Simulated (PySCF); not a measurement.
# C6H4F2OS: NMR shifts and electronic excitations in gas and solvents, part 2 of 2

PySCF 2.14.0. Atoms count from 0. The steps go on from the part before.

## Step 5: Ultraviolet spectrum: CAM-B3LYP/def2-SVPD

Job settings and geometry (Å):

```
{"job": {"kind": "uv", "xc": "CAM-B3LYP", "basis": "def2-SVPD", "dynamic": true, "nstates": 6, "ntriplets": 0}, "charge": 0, "multiplicity": 1}
C      2.496872     0.030718    -1.329498
C      1.629145    -0.302464    -0.553612
C      0.593531    -0.663154     0.388508
C     -0.767415    -0.933491    -0.259656
C     -1.394111     0.409686    -0.398959
F     -2.391674     0.576262    -1.245644
C     -0.902625     1.371912     0.387844
F     -1.338730     2.612184     0.471603
S      0.330008     0.785753     1.575355
O     -0.406139     0.243592     2.757485
H      3.268934     0.321189    -2.018443
H      0.916848    -1.469542     1.064840
H     -0.656632    -1.428770    -1.235891
H     -1.388200    -1.578114     0.383847
```

With the program's defaults for keys left out, this is: TDDFT CAM-B3LYP/def2-SVPD, vertical, gas phase, core orbitals frozen in the response.

Log:

```text
coarse grid: 13880 points
cycle   1  E = -902.9473192490  dE =  2.196e+00  |g| = 1.088e+00  |ddm| = 9.750e+00
cycle   2  E = -902.1830559509  dE =  7.643e-01  |g| = 2.245e+00  |ddm| = 4.814e+00
cycle   3  E = -903.1880822492  dE = -1.005e+00  |g| = 2.146e-01  |ddm| = 3.556e+00
cycle   4  E = -903.1946288147  dE = -6.547e-03  |g| = 1.359e-01  |ddm| = 6.001e-01
cycle   5  E = -903.1979222641  dE = -3.293e-03  |g| = 2.439e-02  |ddm| = 1.907e-01
cycle   6  E = -903.1980417665  dE = -1.195e-04  |g| = 7.363e-03  |ddm| = 6.035e-02
cycle   7  E = -903.1980541760  dE = -1.241e-05  |g| = 3.789e-03  |ddm| = 2.324e-02
cycle   8  E = -903.1980577403  dE = -3.564e-06  |g| = 9.027e-04  |ddm| = 7.531e-03
final grid: 134904 points
cycle   9  E = -903.3231121008  dE = -3.472e-05  |g| = 3.970e-03  |ddm| = 1.162e-01
cycle  10  E = -903.3231091174  dE =  2.983e-06  |g| = 5.647e-03  |ddm| = 1.665e-02
cycle  11  E = -903.3231153540  dE = -6.237e-06  |g| = 7.731e-04  |ddm| = 8.902e-03
cycle  12  E = -903.3231154691  dE = -1.151e-07  |g| = 2.979e-04  |ddm| = 1.532e-03
cycle  13  E = -903.3231154866  dE = -1.742e-08  |g| = 9.860e-05  |ddm| = 5.762e-04
cycle  14  E = -903.3231154887  dE = -2.131e-09  |g| = 1.784e-05  |ddm| = 1.950e-04
cycle  15  E = -903.3231154888  dE = -8.799e-11  |g| = 1.026e-05  |ddm| = 6.210e-05
converged SCF energy = -903.3231154888

Static polarisability (au): isotropic 90.504, principal 78.587 87.812 105.113

Singlet excitations
state   eV       nm        f      main configurations
  1   5.2171    237.6   0.01257   H->L 0.87
  2   5.5709    222.6   0.02115   H->L+1 0.84
  3   6.0170    206.1   0.02914   H-1->L 0.56, H-2->L 0.10, H-1->L+1 0.10
  4   6.1209    202.6   0.01832   H-1->L+1 0.50, H-2->L 0.31
  5   6.2022    199.9   0.00154   H-3->L+1 0.29, H-3->L+3 0.20, H-3->L 0.09
  6   6.2919    197.1   0.04428   H-2->L 0.34, H-1->L+1 0.17, H-3->L+3 0.09
```

Wall time 54 s (1 thread of Intel Xeon 6975P-C, shared host); peak memory 1.1 GiB.

The orbitals next to the gap, with their largest atomic shares:

| orbital | eV | atoms |
| --- | --- | --- |
| HOMO−3 | -10.11 | C0 41 %, C1 40 %, C2 7 % |
| HOMO−2 | -9.66 | O9 28 %, C6 15 %, S8 12 % |
| HOMO−1 | -9.22 | C6 24 %, C4 20 %, O9 18 % |
| HOMO | -8.89 | O9 51 %, S8 26 %, C2 8 % |
| LUMO | 0.03 | S8 24 %, C4 18 %, C6 17 % |
| LUMO+1 | 0.27 | S8 32 %, C4 9 %, C0 9 % |
| LUMO+2 | 0.92 | C0 18 %, C1 12 %, S8 12 % |

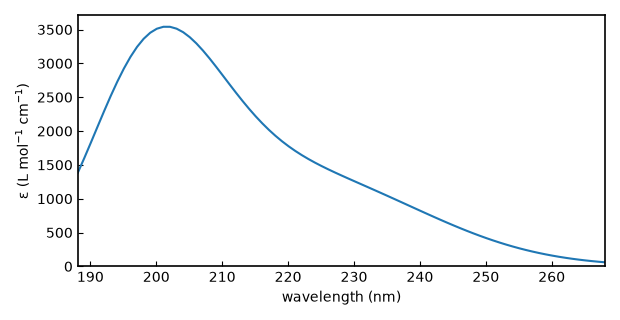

Absorption spectrum: each of the 6 states is a Gaussian band of 0.4 eV half-width at 1/e. Beyond the last state computed it falls off for lack of states.

Ground-state properties from the same run:

| property | computed |
| --- | --- |
| dipole moment (D) | 4.18 |
| polarisability (Å³) | 13.41 |
| HOMO–LUMO gap (eV) | 8.92 |
| −ε(HOMO) (eV) | 8.89 |
| C6 with itself (au) | 3369 |

## Step 6: Ultraviolet spectrum: CAM-B3LYP/def2-SVPD in chloroform

Settings changed since step 5:

```diff
@@ -1,2 +1,2 @@
-{"job": {"kind": "uv", "xc": "CAM-B3LYP", "basis": "def2-SVPD", "dynamic": true, "nstates": 6, "ntriplets": 0}, "charge": 0, "multiplicity": 1}
+{"job": {"kind": "uv", "xc": "CAM-B3LYP", "basis": "def2-SVPD", "solvent": "chloroform", "nstates": 6, "ntriplets": 0}, "charge": 0, "multiplicity": 1}
 C      2.496872     0.030718    -1.329498
```

With the program's defaults for keys left out, this is: TDDFT CAM-B3LYP/def2-SVPD, vertical, IEF-PCM chloroform (non-equilibrium linear response), core orbitals frozen in the response.

Log:

```text
coarse grid: 13880 points
cycle   1  E = -902.9739671832  dE =  2.170e+00  |g| = 1.062e+00  |ddm| = 9.765e+00
cycle   2  E = -902.4666431463  dE =  5.073e-01  |g| = 1.937e+00  |ddm| = 4.307e+00
cycle   3  E = -903.2026911254  dE = -7.360e-01  |g| = 1.702e-01  |ddm| = 2.983e+00
cycle   4  E = -903.2070028913  dE = -4.312e-03  |g| = 1.023e-01  |ddm| = 4.467e-01
cycle   5  E = -903.2089007067  dE = -1.898e-03  |g| = 2.146e-02  |ddm| = 1.622e-01
cycle   6  E = -903.2089890882  dE = -8.838e-05  |g| = 5.461e-03  |ddm| = 4.619e-02
cycle   7  E = -903.2089964860  dE = -7.398e-06  |g| = 2.521e-03  |ddm| = 1.902e-02
final grid: 134904 points
cycle   8  E = -903.3340136111  dE = -3.408e-05  |g| = 4.440e-03  |ddm| = 1.143e-01
cycle   9  E = -903.3340093767  dE =  4.234e-06  |g| = 6.361e-03  |ddm| = 1.969e-02
cycle  10  E = -903.3340181409  dE = -8.764e-06  |g| = 4.339e-04  |ddm| = 9.577e-03
cycle  11  E = -903.3340181801  dE = -3.922e-08  |g| = 2.155e-04  |ddm| = 1.310e-03
cycle  12  E = -903.3340181913  dE = -1.116e-08  |g| = 6.432e-05  |ddm| = 5.059e-04
cycle  13  E = -903.3340181921  dE = -8.051e-10  |g| = 1.662e-05  |ddm| = 1.310e-04
converged SCF energy = -903.3340181921

Static polarisability (au): isotropic 112.208, principal 97.088 109.091 130.446

Singlet excitations
state   eV       nm        f      main configurations
  1   5.3619    231.2   0.01817   H->L 0.78, H-1->L 0.12
  2   5.7228    216.6   0.03415   H->L+1 0.76
  3   6.0263    205.7   0.05783   H-1->L 0.46, H-1->L+1 0.23, H->L 0.09
  4   6.1977    200.0   0.00016   H-3->L+1 0.38, H-3->L+3 0.25, H-3->L 0.11
  5   6.2058    199.8   0.01491   H-2->L 0.47, H-1->L+1 0.25
  6   6.3033    196.7   0.07487   H-2->L 0.34, H-1->L+1 0.24, H-1->L 0.14
```

It took 42 s on 1 thread of Intel Xeon 6975P-C, shared host; peak memory 1.3 GiB.

Key values: HOMO -8.92 eV, LUMO 0.12 eV; lowest singlet 5.36 eV.

## Step 7: TDDFT and polarisability: CAM-B3LYP/def2-SVPD in water

Settings changed since step 6:

```diff
@@ -1,2 +1,2 @@
-{"job": {"kind": "uv", "xc": "CAM-B3LYP", "basis": "def2-SVPD", "solvent": "chloroform", "nstates": 6, "ntriplets": 0}, "charge": 0, "multiplicity": 1}
+{"job": {"kind": "uv", "xc": "CAM-B3LYP", "basis": "def2-SVPD", "solvent": "water", "nstates": 6, "ntriplets": 0}, "charge": 0, "multiplicity": 1}
 C      2.496872     0.030718    -1.329498
```

Method: TDDFT CAM-B3LYP/def2-SVPD, vertical, IEF-PCM water (non-equilibrium linear response), core orbitals frozen in the response.

Log:

```text
coarse grid: 13880 points
cycle   1  E = -902.9833004944  dE =  2.161e+00  |g| = 1.054e+00  |ddm| = 9.770e+00
cycle   2  E = -902.5397907600  dE =  4.435e-01  |g| = 1.851e+00  |ddm| = 4.186e+00
cycle   3  E = -903.2080285176  dE = -6.682e-01  |g| = 1.579e-01  |ddm| = 2.841e+00
cycle   4  E = -903.2118190898  dE = -3.791e-03  |g| = 9.256e-02  |ddm| = 4.103e-01
cycle   5  E = -903.2133787736  dE = -1.560e-03  |g| = 2.062e-02  |ddm| = 1.530e-01
cycle   6  E = -903.2134591270  dE = -8.035e-05  |g| = 4.797e-03  |ddm| = 4.266e-02
cycle   7  E = -903.2134651461  dE = -6.019e-06  |g| = 2.047e-03  |ddm| = 1.758e-02
final grid: 134904 points
cycle   8  E = -903.3384672880  dE = -3.473e-05  |g| = 3.992e-03  |ddm| = 1.141e-01
cycle   9  E = -903.3384647717  dE =  2.516e-06  |g| = 5.436e-03  |ddm| = 1.777e-02
cycle  10  E = -903.3384708921  dE = -6.120e-06  |g| = 4.444e-04  |ddm| = 8.050e-03
cycle  11  E = -903.3384709317  dE = -3.954e-08  |g| = 2.168e-04  |ddm| = 1.211e-03
cycle  12  E = -903.3384709422  dE = -1.056e-08  |g| = 6.855e-05  |ddm| = 4.552e-04
cycle  13  E = -903.3384709432  dE = -9.218e-10  |g| = 1.808e-05  |ddm| = 1.222e-04
converged SCF energy = -903.3384709432

Static polarisability (au): isotropic 123.699, principal 107.321 120.602 143.173

Singlet excitations
state   eV       nm        f      main configurations
  1   5.4229    228.6   0.01668   H->L 0.70, H-1->L 0.19
  2   5.7908    214.1   0.03470   H->L+1 0.67, H-1->L+1 0.12
  3   6.0329    205.5   0.05478   H-1->L 0.38, H-1->L+1 0.22, H->L+1 0.16
  4   6.1937    200.2   0.00065   H-3->L+1 0.40, H-3->L+3 0.25, H-3->L 0.10
  5   6.2444    198.6   0.01341   H-2->L 0.50, H-1->L+1 0.18, H-4->L 0.08
  6   6.3264    196.0   0.07110   H-2->L 0.29, H-1->L+1 0.26, H-1->L 0.16
```

It took 43 s on 1 thread of Intel Xeon 6975P-C, shared host; peak memory 1.3 GiB.

In short: HOMO -8.94 eV, LUMO 0.13 eV; lowest singlet 5.42 eV.

## Step 8: Side by side: NMR shifts

Shifts (ppm) of some atoms, chosen among heavy atoms and hydrogens apart, with basis size and wall time:

| run | C4 | H11 | H10 | F5 | F7 | S8 | O9 | functions | time |
| --- | --- | --- | --- | --- | --- | --- | --- | --- | --- |
| PBE0/pcSseg-1 in chloroform | 161.3 | 3.68 | 2.76 | -119.3 | -157.0 | 380 | 114.5 | 197 | 24 s |
| PBE0/pcSseg-1 in water | 162.7 | 3.84 | 2.89 | -117.7 | -158.1 | 379 | 109.5 | 197 | 22 s |

The continuum's effect on the ground state:

| solvent | ε | polarisation energy (Eh) | μ (D) |
| --- | --- | --- | --- |
| chloroform | 4.71 | -0.0113 | 4.69 |
| water | 78.36 | -0.0165 | 5.04 |

## Step 9: Comparing the runs: electronic excitations

Excitations and ground-state properties, with basis size and wall time:

| run | lowest singlet (eV) | brightest (eV) | f | gap (eV) | α (Å³) | μ (D) | functions | time |
| --- | --- | --- | --- | --- | --- | --- | --- | --- |
| CAM-B3LYP/def2-SVPD | 5.22 | 6.29 | 0.044 | 8.92 | 13.41 | 4.18 | 248 | 54 s |
| CAM-B3LYP/def2-SVPD in chloroform | 5.36 | 6.30 | 0.075 | 9.04 | 16.63 | 5.16 | 248 | 42 s |
| CAM-B3LYP/def2-SVPD in water | 5.42 | 6.33 | 0.071 | 9.07 | 18.33 | 5.58 | 248 | 43 s |

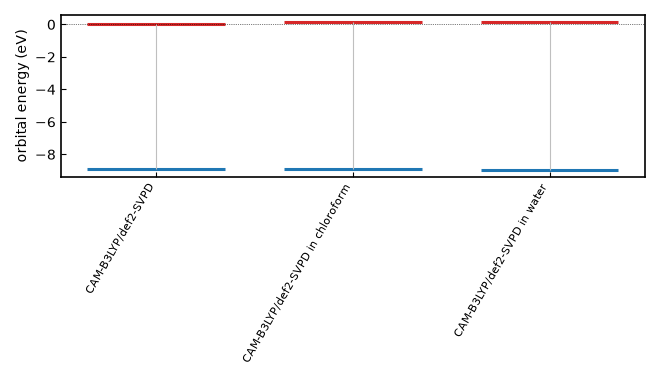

HOMO (blue) and LUMO (red) run by run.

The continuum's effect on the ground state:

| solvent | ε | polarisation energy (Eh) | μ (D) |
| --- | --- | --- | --- |
| chloroform | 4.71 | -0.0124 | 5.16 |
| water | 78.36 | -0.0183 | 5.58 |

## Step 10: Outcome

This closing draws on all 2 parts.

| quantity | value |
| --- | --- |
| point group | C1 |
| rotational constants (main isotopes) | 1.35, 1.11, 0.84 GHz |
| ¹³C shifts against TMS (PBE0/pcSseg-1, chloroform) | 161.3, 161.1, 84.8, 80.9, 55.8, 34.0 ppm |
| ¹H shifts against TMS (PBE0/pcSseg-1, chloroform) | 4.06, 3.68, 2.84, 2.76 ppm |
| ¹⁹F shifts against CFCl3 (PBE0/pcSseg-1, chloroform) | -119.3, -157.0 ppm |
| ³³S shifts against CS2 (PBE0/pcSseg-1, chloroform) | 380 ppm |
| ¹⁷O shifts against H2O (PBE0/pcSseg-1, chloroform) | 114.5 ppm |
| lowest singlet (CAM-B3LYP/def2-SVPD) | 5.22 eV (238 nm), f = 0.013 |
| brightest single state of those computed | state 6, 6.29 eV, f = 0.044 |
| range of the shift of O9 | 109.5 to 114.5 ppm |
| range of the lowest singlet | 5.22 to 5.42 eV |

In words: Over 7 steps the energy fell by 0.235 eV; of the close pairs, C2–C3 changed most, 1.486 to 1.531 Å. No frequency check was run at this level, so the end point may be a saddle. At PBE0/pcSseg-1: The widest tensor belongs to S8: span 478 ppm, with a paramagnetic part of -935 ppm. The lowest singlet, at 5.22 eV, is HOMO→LUMO 0.87 and is weak; of the 6 states computed, the strongest absorption comes from state 6 at 6.29 eV (the last computed, so partners may be missing). Across the 2 runs the shift of O9 moves most, between 109.5 (PBE0/pcSseg-1 in water) and 114.5 ppm (PBE0/pcSseg-1 in chloroform). The continuum holds electrostatics alone: no hydrogen bonds to the solvent, and the gas-phase geometry is kept. The lowest singlet runs from 5.22 eV (CAM-B3LYP/def2-SVPD) to 5.42 eV (CAM-B3LYP/def2-SVPD in water), while the orbital gap spans 8.92 to 9.07 eV. The lowest state need not be the same one in every run.
